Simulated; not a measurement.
Run report: Th$_{18}$B, molecular dynamics (part 2 of 5)

The same run, continued: Th$_{18}$B (slab, 19 atoms in the cell); DFT PBE, scalar-relativistic, plane waves, PAW, no spin polarisation; cutoff 150 eV, 1×3×1 k-mesh, Fermi–Dirac smearing of 0.05 eV. One setting was made poor on purpose. The input holds or restrains some coordinates. It belongs to a series of runs on one base structure; here: dynamics from the start.

Geometry of the input (Å; fractional positions):
```
15.2400  0.0000  0.0000
0.0000  7.1842  0.0000
0.0000  0.0000  14.5921
Th 0.0000  0.0000  0.0685
Th 0.3333  0.0000  0.0685
Th 0.6667  0.0000  0.0685
Th 0.0000  0.5000  0.0685
Th 0.3333  0.5000  0.0685
Th 0.6667  0.5000  0.0685
Th 0.1591  0.2492  0.1896
Th 0.5077  0.2499  0.1897
Th 0.8333  0.2493  0.1434
Th 0.1677  0.7499  0.1843
Th 0.4990  0.7494  0.1847
Th 0.8334  0.7495  0.1658
Th -0.0340  0.0138  0.3059
Th 0.3334  0.0016  0.3006
Th 0.7011  0.0145  0.3061
Th -0.0339  0.4831  0.3056
Th 0.3329  0.4974  0.3007
Th 0.7011  0.4834  0.3059
B  0.8337  0.2488  0.3181
```

## Output, continued
```
md step    62: t =    93.00 fs  T =   579.0 K  F+E_penalty+E_count = -238248.24607231 eV  E_kin = 0.972908 eV  conserved = -238247.31255023 eV  (3 SCF iters)
md step    63: t =    94.50 fs  T =   573.9 K  F+E_penalty+E_count = -238248.23579779 eV  E_kin = 0.964443 eV  conserved = -238247.31254644 eV  (3 SCF iters)
md step    64: t =    96.00 fs  T =   568.5 K  F+E_penalty+E_count = -238248.22481785 eV  E_kin = 0.955327 eV  conserved = -238247.31253374 eV  (3 SCF iters)
md step    65: t =    97.50 fs  T =   562.8 K  F+E_penalty+E_count = -238248.21331327 eV  E_kin = 0.945740 eV  conserved = -238247.31251356 eV  (2 SCF iters)
md step    66: t =    99.00 fs  T =   557.0 K  F+E_penalty+E_count = -238248.20158554 eV  E_kin = 0.935977 eV  conserved = -238247.31248799 eV  (3 SCF iters)
md step    67: t =   100.50 fs  T =   551.3 K  F+E_penalty+E_count = -238248.19002154 eV  E_kin = 0.926425 eV  conserved = -238247.31245967 eV  (3 SCF iters)
md step    68: t =   102.00 fs  T =   546.0 K  F+E_penalty+E_count = -238248.17904947 eV  E_kin = 0.917507 eV  conserved = -238247.31243204 eV  (2 SCF iters)
md step    69: t =   103.50 fs  T =   541.3 K  F+E_penalty+E_count = -238248.16909039 eV  E_kin = 0.909643 eV  conserved = -238247.31240796 eV  (3 SCF iters)
md step    70: t =   105.00 fs  T =   537.5 K  F+E_penalty+E_count = -238248.16051001 eV  E_kin = 0.903200 eV  conserved = -238247.31238988 eV  (7 SCF iters)
md step    71: t =   106.50 fs  T =   534.7 K  F+E_penalty+E_count = -238248.15357716 eV  E_kin = 0.898446 eV  conserved = -238247.31238007 eV  (3 SCF iters)
md step    72: t =   108.00 fs  T =   532.9 K  F+E_penalty+E_count = -238248.14843270 eV  E_kin = 0.895526 eV  conserved = -238247.31237930 eV  (3 SCF iters)
md step    73: t =   109.50 fs  T =   532.3 K  F+E_penalty+E_count = -238248.14507264 eV  E_kin = 0.894440 eV  conserved = -238247.31238766 eV  (3 SCF iters)
md step    74: t =   111.00 fs  T =   532.6 K  F+E_penalty+E_count = -238248.14334757 eV  E_kin = 0.895045 eV  conserved = -238247.31240402 eV  (2 SCF iters)
md step    75: t =   112.50 fs  T =   533.8 K  F+E_penalty+E_count = -238248.14297811 eV  E_kin = 0.897068 eV  conserved = -238247.31242665 eV  (3 SCF iters)
md step    76: t =   114.00 fs  T =   535.7 K  F+E_penalty+E_count = -238248.14358360 eV  E_kin = 0.900134 eV  conserved = -238247.31245329 eV  (3 SCF iters)
md step    77: t =   115.50 fs  T =   537.9 K  F+E_penalty+E_count = -238248.14472151 eV  E_kin = 0.903805 eV  conserved = -238247.31248084 eV  (2 SCF iters)
md step    78: t =   117.00 fs  T =   540.1 K  F+E_penalty+E_count = -238248.14593190 eV  E_kin = 0.907628 eV  conserved = -238247.31250642 eV  (3 SCF iters)
md step    79: t =   118.50 fs  T =   542.2 K  F+E_penalty+E_count = -238248.14678238 eV  E_kin = 0.911171 eV  conserved = -238247.31252764 eV  (3 SCF iters)
md step    80: t =   120.00 fs  T =   544.0 K  F+E_penalty+E_count = -238248.14690855 eV  E_kin = 0.914072 eV  conserved = -238247.31254259 eV  (7 SCF iters)
md step    81: t =   121.50 fs  T =   545.2 K  F+E_penalty+E_count = -238248.14604610 eV  E_kin = 0.916067 eV  conserved = -238247.31254988 eV  (3 SCF iters)
md step    82: t =   123.00 fs  T =   545.7 K  F+E_penalty+E_count = -238248.14405183 eV  E_kin = 0.917009 eV  conserved = -238247.31254878 eV  (3 SCF iters)
md step    83: t =   124.50 fs  T =   545.6 K  F+E_penalty+E_count = -238248.14091288 eV  E_kin = 0.916882 eV  conserved = -238247.31253963 eV  (3 SCF iters)
md step    84: t =   126.00 fs  T =   545.0 K  F+E_penalty+E_count = -238248.13674432 eV  E_kin = 0.915797 eV  conserved = -238247.31252357 eV  (3 SCF iters)
md step    85: t =   127.50 fs  T =   543.9 K  F+E_penalty+E_count = -238248.13177638 eV  E_kin = 0.913981 eV  conserved = -238247.31250181 eV  (3 SCF iters)
md step    86: t =   129.00 fs  T =   542.6 K  F+E_penalty+E_count = -238248.12633319 eV  E_kin = 0.911753 eV  conserved = -238247.31247626 eV  (2 SCF iters)
md step    87: t =   130.50 fs  T =   541.2 K  F+E_penalty+E_count = -238248.12080537 eV  E_kin = 0.909502 eV  conserved = -238247.31244873 eV  (3 SCF iters)
md step    88: t =   132.00 fs  T =   540.1 K  F+E_penalty+E_count = -238248.11561895 eV  E_kin = 0.907652 eV  conserved = -238247.31242093 eV  (3 SCF iters)
md step    89: t =   133.50 fs  T =   539.5 K  F+E_penalty+E_count = -238248.11120311 eV  E_kin = 0.906633 eV  conserved = -238247.31239511 eV  (2 SCF iters)
md step    90: t =   135.00 fs  T =   539.7 K  F+E_penalty+E_count = -238248.10795906 eV  E_kin = 0.906847 eV  conserved = -238247.31237302 eV  (7 SCF iters)
md step    91: t =   136.50 fs  T =   540.7 K  F+E_penalty+E_count = -238248.10623220 eV  E_kin = 0.908644 eV  conserved = -238247.31235615 eV  (3 SCF iters)
md step    92: t =   138.00 fs  T =   542.9 K  F+E_penalty+E_count = -238248.10628927 eV  E_kin = 0.912296 eV  conserved = -238247.31234547 eV  (2 SCF iters)
md step    93: t =   139.50 fs  T =   546.3 K  F+E_penalty+E_count = -238248.10830231 eV  E_kin = 0.917983 eV  conserved = -238247.31234140 eV  (3 SCF iters)
md step    94: t =   141.00 fs  T =   550.9 K  F+E_penalty+E_count = -238248.11233988 eV  E_kin = 0.925783 eV  conserved = -238247.31234390 eV  (3 SCF iters)
md step    95: t =   142.50 fs  T =   556.8 K  F+E_penalty+E_count = -238248.11836599 eV  E_kin = 0.935668 eV  conserved = -238247.31235243 eV  (2 SCF iters)
md step    96: t =   144.00 fs  T =   563.9 K  F+E_penalty+E_count = -238248.12624605 eV  E_kin = 0.947515 eV  conserved = -238247.31236623 eV  (3 SCF iters)
md step    97: t =   145.50 fs  T =   572.0 K  F+E_penalty+E_count = -238248.13575888 eV  E_kin = 0.961112 eV  conserved = -238247.31238430 eV  (3 SCF iters)
md step    98: t =   147.00 fs  T =   580.9 K  F+E_penalty+E_count = -238248.14661345 eV  E_kin = 0.976176 eV  conserved = -238247.31240539 eV  (2 SCF iters)
md step    99: t =   148.50 fs  T =   590.6 K  F+E_penalty+E_count = -238248.15846852 eV  E_kin = 0.992375 eV  conserved = -238247.31242811 eV  (3 SCF iters)
md step   100: t =   150.00 fs  T =   600.7 K  F+E_penalty+E_count = -238248.17095372 eV  E_kin = 1.009345 eV  conserved = -238247.31245091 eV  (7 SCF iters)
md step   101: t =   151.50 fs  T =   611.0 K  F+E_penalty+E_count = -238248.18369085 eV  E_kin = 1.026712 eV  conserved = -238247.31247287 eV  (3 SCF iters)
md step   102: t =   153.00 fs  T =   621.4 K  F+E_penalty+E_count = -238248.19631405 eV  E_kin = 1.044114 eV  conserved = -238247.31249283 eV  (2 SCF iters)
md step   103: t =   154.50 fs  T =   631.5 K  F+E_penalty+E_count = -238248.20848851 eV  E_kin = 1.061215 eV  conserved = -238247.31250975 eV  (3 SCF iters)
md step   104: t =   156.00 fs  T =   641.4 K  F+E_penalty+E_count = -238248.21992732 eV  E_kin = 1.077730 eV  conserved = -238247.31252295 eV  (3 SCF iters)
md step   105: t =   157.50 fs  T =   650.7 K  F+E_penalty+E_count = -238248.23040574 eV  E_kin = 1.093429 eV  conserved = -238247.31253161 eV  (2 SCF iters)
md step   106: t =   159.00 fs  T =   659.5 K  F+E_penalty+E_count = -238248.23977276 eV  E_kin = 1.108161 eV  conserved = -238247.31253515 eV  (3 SCF iters)
md step   107: t =   160.50 fs  T =   667.6 K  F+E_penalty+E_count = -238248.24795896 eV  E_kin = 1.121849 eV  conserved = -238247.31253332 eV  (3 SCF iters)
md step   108: t =   162.00 fs  T =   675.1 K  F+E_penalty+E_count = -238248.25498040 eV  E_kin = 1.134504 eV  conserved = -238247.31252644 eV  (2 SCF iters)
md step   109: t =   163.50 fs  T =   682.1 K  F+E_penalty+E_count = -238248.26093700 eV  E_kin = 1.146222 eV  conserved = -238247.31251482 eV  (3 SCF iters)
md step   110: t =   165.00 fs  T =   688.6 K  F+E_penalty+E_count = -238248.26600529 eV  E_kin = 1.157172 eV  conserved = -238247.31249906 eV  (7 SCF iters)
md step   111: t =   166.50 fs  T =   694.8 K  F+E_penalty+E_count = -238248.27042505 eV  E_kin = 1.167589 eV  conserved = -238247.31248045 eV  (4 SCF iters)
md step   112: t =   168.00 fs  T =   700.9 K  F+E_penalty+E_count = -238248.27448086 eV  E_kin = 1.177755 eV  conserved = -238247.31246069 eV  (3 SCF iters)
md step   113: t =   169.50 fs  T =   707.0 K  F+E_penalty+E_count = -238248.27847991 eV  E_kin = 1.187971 eV  conserved = -238247.31244115 eV  (2 SCF iters)
md step   114: t =   171.00 fs  T =   713.3 K  F+E_penalty+E_count = -238248.28272821 eV  E_kin = 1.198545 eV  conserved = -238247.31242309 eV  (3 SCF iters)
md step   115: t =   172.50 fs  T =   719.9 K  F+E_penalty+E_count = -238248.28750745 eV  E_kin = 1.209757 eV  conserved = -238247.31240797 eV  (3 SCF iters)
md step   116: t =   174.00 fs  T =   727.1 K  F+E_penalty+E_count = -238248.29305550 eV  E_kin = 1.221846 eV  conserved = -238247.31239684 eV  (2 SCF iters)
md step   117: t =   175.50 fs  T =   735.0 K  F+E_penalty+E_count = -238248.29955199 eV  E_kin = 1.234997 eV  conserved = -238247.31239003 eV  (3 SCF iters)
md step   118: t =   177.00 fs  T =   743.5 K  F+E_penalty+E_count = -238248.30710995 eV  E_kin = 1.249327 eV  conserved = -238247.31238725 eV  (3 SCF iters)
md step   119: t =   178.50 fs  T =   752.7 K  F+E_penalty+E_count = -238248.31577399 eV  E_kin = 1.264885 eV  conserved = -238247.31238846 eV  (2 SCF iters)
md step   120: t =   180.00 fs  T =   762.7 K  F+E_penalty+E_count = -238248.32552413 eV  E_kin = 1.281658 eV  conserved = -238247.31239297 eV  (7 SCF iters)
md step   121: t =   181.50 fs  T =   773.4 K  F+E_penalty+E_count = -238248.33628363 eV  E_kin = 1.299573 eV  conserved = -238247.31240008 eV  (3 SCF iters)
md step   122: t =   183.00 fs  T =   784.7 K  F+E_penalty+E_count = -238248.34792953 eV  E_kin = 1.318512 eV  conserved = -238247.31240930 eV  (3 SCF iters)
md step   123: t =   184.50 fs  T
SCF 200 converged in 3 iterations: F = -238248.290371 eV  dr2 = 1.25e-9
md step   199: t =   298.50 fs  T =  1113.8 K  F+E_penalty+E_count = -238248.29037095 eV  E_kin = 1.871643 eV  conserved = -238247.31235135 eV  (3 SCF iters)
iter 1 solved again at ethr=1.85e-6 eV; its pass at ethr=3.10e-3 eV (dr2=4.06e-3 eV) is discarded
SCF iter   1: F=—  HF=-238248.269386 eV  |F-HF|=—  |Δ(HF+E_count)|=         —  Δρ=4.09e-4  dr2=5.10e-3  ethr=1.85e-6  ⟨swp⟩=3.0  Hψ=1182  notcnv=0
preconditioner: auto → LDOS  [metal: Δε(μ)=0.039 eV  Ē_g=2.143 eV  σ=0.050 eV  W_gap=0.19  n_scr=200 (ndim 8)  ℏωp=8.0 eV  f_vac=0.426  D(μ)=23.65/eV (n_scr^D=118)  β→1.0]
SCF iter   2: F=—  HF=-238248.269045 eV  |F-HF|=—  |Δ(HF+E_count)|=   3.42e-4  Δρ=1.26e-4  dr2=6.09e-4  ethr=1.85e-6  ⟨swp⟩=2.0  Hψ=383  notcnv=0
SCF iter   3: F=—  HF=-238248.268984 eV  |F-HF|=—  |Δ(HF+E_count)|=   6.08e-5  Δρ=2.86e-5  dr2=4.17e-5  ethr=2.78e-7  ⟨swp⟩=2.0  Hψ=389  notcnv=0
SCF iter   4: F=—  HF=-238248.270306 eV  |F-HF|=—  |Δ(HF+E_count)|=   1.32e-3  Δρ=9.99e-6  dr2=3.12e-6  ethr=1.91e-8  ⟨swp⟩=2.5  Hψ=523  notcnv=0
SCF iter   5: F=—  HF=-238248.270373 eV  |F-HF|=—  |Δ(HF+E_count)|=   6.74e-5  Δρ=3.33e-6  dr2=5.40e-7  ethr=1.42e-9  ⟨swp⟩=2.0  Hψ=407  notcnv=0
SCF iter   6: F=—  HF=-238248.270373 eV  |F-HF|=—  |Δ(HF+E_count)|=   8.33e-8  Δρ=1.14e-6  dr2=4.74e-8  ethr=2.46e-10  ⟨swp⟩=2.0  Hψ=387  notcnv=0
SCF iter   7: F=-238248.270373 eV  HF=-238248.270373 eV  |F-HF|=3.26e-9  |Δ(HF+E_count)|=   6.23e-9  Δρ=4.07e-7  dr2=9.41e-9  ethr=8.68e-12  ⟨swp⟩=5.0  Hψ=893  notcnv=0
SCF 201 converged in 7 iterations: F = -238248.270373 eV  dr2 = 9.41e-9
md step   200: t =   300.00 fs  T =  1104.5 K  F+E_penalty+E_count = -238248.27037330 eV  E_kin = 1.855945 eV  conserved = -238247.31234310 eV  (7 SCF iters)
```

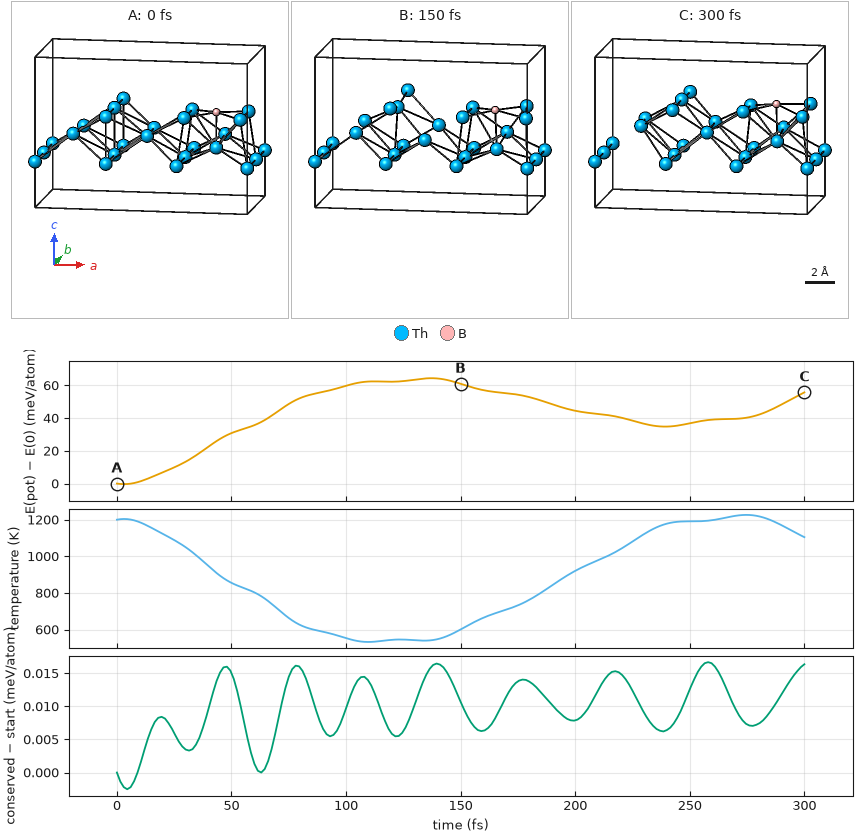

Figure 1. Frames of the molecular dynamics (ball-and-stick, simulation cell, with the vacuum cut short, seen slightly off an axis) above the curves, on which the letters mark them. The trajectory kept here has 201 frames over 300 fs. The temperature starts at 1200 K, ranges from 532 to 1226 K and averages 1004 K over the second half. The potential energy ends 55.7 meV/atom above its first value. The conserved quantity stays within 0.019 meV/atom. With the common drift removed, the root-mean-square displacement is 0.45 Å, and Th17 has moved furthest (0.78 Å).

```
SCF converged after 7 iterations
Free energy (F): -238248.270373 eV
Harris-Foulkes:  -238248.270373 eV  (|F-HF|=3.26e-9)
Internal energy: -238248.068432 eV  (E = F + TS)
E sigma→0 (E₀):  -238248.169402 eV
Entropy (-TS):   -0.201942 eV (-10.629 meV/atom)
Fermi energy:    4.156588 eV
--- Per-component energies (eV) ---
  E_band       = -2629.418488
  E_kinetic    = 3937.661400
  E_local      = -42475.222698  (includes V_loc(G=0)·N_el)
  E_nonlocal   = 2889.960454
  E_hartree    = 18509.759529
  E_xc         = -7037.052672
  E_vxc        = -3224.585959  (∫ρ·V_xc dr)
  E_paw        = -216903.613859  (= ΣΔE_a)
  E_vpaw       = -776.745060  (= ΣTr[D̂ρ^β])
  E_aug_tail   = -0.000378  (compensation charges beyond the density's cutoff)
  E_ewald      = 2830.439791
  E_smearing   = -0.201942  (= −TS)
  E_closure    = 0.000000  (closes the sum)
  Σ components = -238248.270373   (vs F -238248.270373, Δ=0.00e0)
--- Forces (eV/Å), atoms counted from 1 ---
  atom   1  Th     0.58259882    -0.38264828     0.39594251
  atom   2  Th    -0.11173587    -0.21299847     1.04793492
  atom   3  Th    -0.23088236    -0.18932532     0.40144462
  atom   4  Th     0.42522018     0.29367709     1.07891738
  atom   5  Th     0.01822101     0.22043607     0.77905017
  atom   6  Th    -0.14437514     0.17803198     0.40953664
  atom   7  Th    -0.27224484    -0.71800831    -0.46646396
  atom   8  Th     0.03938259     0.28405644    -0.86901171
  atom   9  Th    -0.45712060     0.95229193    -1.50986993
  atom  10  Th     0.31310163     0.69457638    -0.60808425
  atom  11  Th     0.65953430     0.39273836    -1.08430059
  atom  12  Th     0.23363314    -1.00018899    -0.54732699
  atom  13  Th     0.68052325    -0.74502069     0.65799113
  atom  14  Th    -0.72846626    -0.11260610     0.14329792
  atom  15  Th    -0.07085363    -1.05536216     0.08943807
  atom  16  Th    -0.64751210    -0.12204735    -0.74653670
  atom  17  Th    -0.54445803    -0.18114730     0.08623602
  atom  18  Th     0.03164911     1.00486711     0.35594432
  atom  19  B      0.22378520     0.69862023     0.38587167
  max |Σ_I F_I| component: 5.74e-5 eV/Å
--- MD trajectory: 200 steps, t = 0.0 → 300.0 fs ---
  final state: T = 1104.5 K   F+E_penalty+E_count = -238248.27037330 eV   E_kin = 1.855945 eV
  conserved energy: peak-to-peak 3.647e-4 eV (1.920e-5 eV/atom) over 300.0 fs
```

## Trajectory as extended XYZ (Å, eV, eV/Å), 41 of the 201 frames kept, from step=0 to step=200
```
19
Lattice="15.2400 0.0000 0.0000 0.0000 7.1842 0.0000 0.0000 0.0000 14.5921" Properties=species:S:1:pos:R:3:forces:R:3 step=0 time_fs=0.0 energy=-238249.32911 temperature=1200.0
Th    0.0000    0.0000    1.0000    0.8477  -0.3513  -0.7797
Th    5.0800    0.0000    1.0000    0.0130   0.3846  -0.7049
Th   10.1600    0.0000    1.0000   -0.8583  -0.3642  -0.7566
Th    0.0000    3.5921    1.0000    0.8518   0.3439  -0.7917
Th    5.0800    3.5921    1.0000    0.0021  -0.3855  -0.6964
Th   10.1600    3.5921    1.0000   -0.8512   0.3533  -0.7769
Th    2.4252    1.7903    2.7662    0.0211   0.0166   0.3336
Th    7.7379    1.7955    2.7677   -0.0298  -0.0102   0.3406
Th   12.6995    1.7913    2.0929    0.0139   0.0104  -0.9126
Th    2.5557    5.3874    2.6887   -0.1661  -0.0114   0.1066
Th    7.6041    5.3836    2.6959    0.1718   0.0154   0.0918
Th   12.7005    5.3844    2.4200   -0.0034  -0.0007   0.1912
Th   -0.5188    0.0988    4.4640    0.3259  -0.3811   0.5733
Th    5.0816    0.0115    4.3867   -0.0066   0.0524   0.6564
Th   10.6853    0.1042    4.4665   -0.3367  -0.3990   0.5614
Th   -0.5161    3.4707    4.4593    0.3332   0.3934   0.5842
Th    5.0739    3.5738    4.3883    0.0102  -0.0600   0.6459
Th   10.6850    3.4727    4.4642   -0.3271   0.3955   0.5785
B    12.7056    1.7872    4.6423   -0.0114  -0.0022   0.7554
19
Lattice="15.2400 0.0000 0.0000 0.0000 7.1842 0.0000 0.0000 0.0000 14.5921" Properties=species:S:1:pos:R:3:forces:R:3 step=5 time_fs=7.5 energy=-238249.32314 temperature=1196.4
Th    0.0000    0.0000    1.0000    0.8959  -0.3767  -0.8694
Th    5.0800    0.0000    1.0000    0.0110   0.3334  -0.5904
Th   10.1600    0.0000    1.0000   -0.8394  -0.3818  -0.9306
Th    0.0000    3.5921    1.0000    0.8720   0.3325  -0.6965
Th    5.0800    3.5921    1.0000    0.0027  -0.3044  -0.7221
Th   10.1600    3.5921    1.0000   -0.7891   0.4130  -0.7787
Th    2.4348    1.7653    2.7600    0.0344   0.1492   0.3985
Th    7.7275    1.8034    2.7312   -0.0481   0.0172   0.4815
Th   12.6922    1.7833    2.0773    0.1111   0.1941  -0.4604
Th    2.5652    5.3941    2.7065   -0.2111  -0.0868   0.0936
Th    7.6292    5.4152    2.6918    0.0575  -0.1016   0.1287
Th   12.7154    5.4002    2.4187   -0.0608  -0.1957   0.2284
Th   -0.4936    0.1124    4.4594    0.2393  -0.4346   0.5966
Th    5.0993    0.0020    4.4250   -0.0135   0.0877   0.4399
Th   10.6934    0.1090    4.4495   -0.6778  -0.6300   0.6873
Th   -0.5370    3.4649    4.4739    0.2346   0.3186   0.4863
Th    5.0808    3.5776    4.3795    0.0497  -0.0868   0.6414
Th   10.6880    3.4774    4.4666   -0.2784   0.3381   0.5174
B    12.6692    1.7319    4.6886    0.4101   0.4146   0.3485
19
Lattice="15.2400 0.0000 0.0000 0.0000 7.1842 0.0000 0.0000 0.0000 14.5921" Properties=species:S:1:pos:R:3:forces:R:3 step=10 time_fs=15.0 energy=-238249.25547 temperature=1156.3
Th    0.0000    0.0000    1.0000    0.9439  -0.3987  -0.9607
Th    5.0800    0.0000    1.0000    0.0092   0.2760  -0.4856
Th   10.1600    0.0000    1.0000   -0.8147  -0.4030  -1.1111
Th    0.0000    3.5921    1.0000    0.8858   0.3084  -0.6109
Th    5.0800    3.5921    1.0000   -0.0024  -0.2205  -0.7425
Th   10.1600    3.5921    1.0000   -0.7303   0.4714  -0.7846
Th    2.4445    1.7407    2.7547    0.0612   0.2733   0.4519
Th    7.7170    1.8113    2.6957   -0.0744   0.0396   0.6055
Th   12.6852    1.7757    2.0607    0.1962   0.3516   0.0135
Th    2.5742    5.4007    2.7245   -0.2496  -0.1603   0.0825
Th    7.6545    5.4466    2.6880   -0.0438  -0.2122   0.1877
Th   12.7302    5.4155    2.4179   -0.1180  -0.3813   0.2767
Th   -0.4678    0.1249    4.4562    0.1387  -0.4535   0.6164
Th    5.1170   -0.0073    4.4643   -0.0216   0.1129   0.2385
Th   10.7000    0.1123    4.4341   -0.9074  -0.7564   0.7910
Th   -0.5572    3.4598    4.4896    0.2176   0.3092   0.4098
Th    5.0879    3.5812    4.3721    0.0866  -0.1029   0.6287
Th   10.6904    3.4828    4.4702   -0.2100   0.2622   0.4634
B    12.6526    1.6967    4.7524    0.6333   0.6842  -0.0704
```

The PBE dynamics run behind this (19 atoms in its input) needed 3.3 min of wall time on 4 threads of Intel Xeon 6975P-C (Granite Rapids), with a peak memory of 0.89 GiB. Command: `dft run input.yaml --threads 4 --pin off --max-ram 10240MiB --backend cpu --events-out ev --progress --plain --runs-dir out`. The host was shared, and the program was a development build.
